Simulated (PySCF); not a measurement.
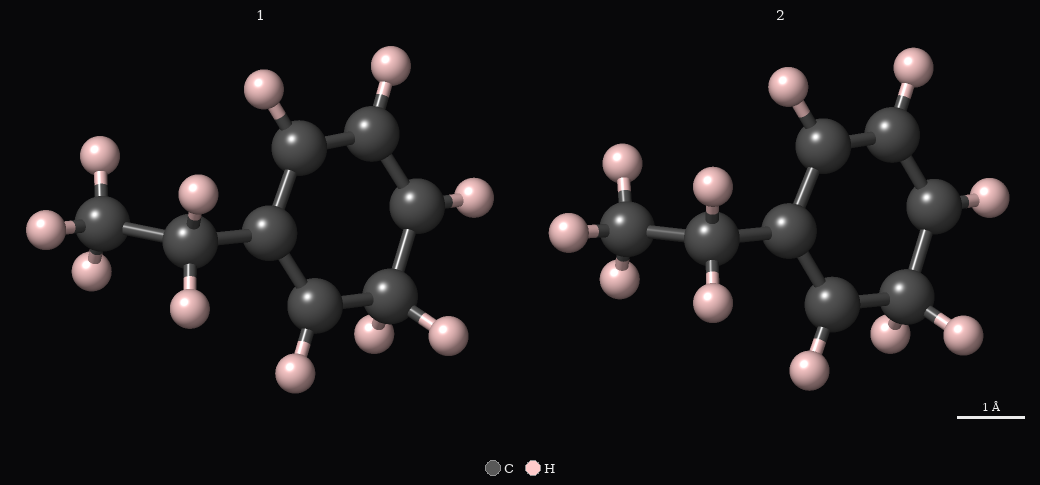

Two geometries of C₈H₁₁ (charge +1), drawn at one scale. One is the start of a relaxation, the other its converged end. The picture is a ball-and-stick view, seen at a tilt.

Computed with PySCF 2.14.0, density-fitted response routines, PBE0-D3(BJ)/def2-SVP geometry optimisation, gas phase. 

Which geometry has the lower energy?

Structure 1 is the relaxed one. The start comes from GFN2-xTB. Its atoms were then displaced at random by about 0.01 Å. An H atom moves most after the best rigid fit: 0.17 Å. Largest moves by element: H 0.17 Å, C 0.11 Å. Near-neighbour distances that change, for instance: C–C 1.360 → 1.408 Å, C–C 1.500 → 1.527 Å, C–H 1.123 → 1.096 Å, C–H 1.074 → 1.100 Å. Among the angles between lasting bonds that change: C–C–C 109.1° → 112.3°, C–C–H 115.0° → 117.8°, C–C–H 120.6° → 117.9°. After 6 geometry steps the energy has fallen by 17.9 kJ/mol. Cost: 2.7 min on 1 thread of AMD EPYC, with other jobs on the host.
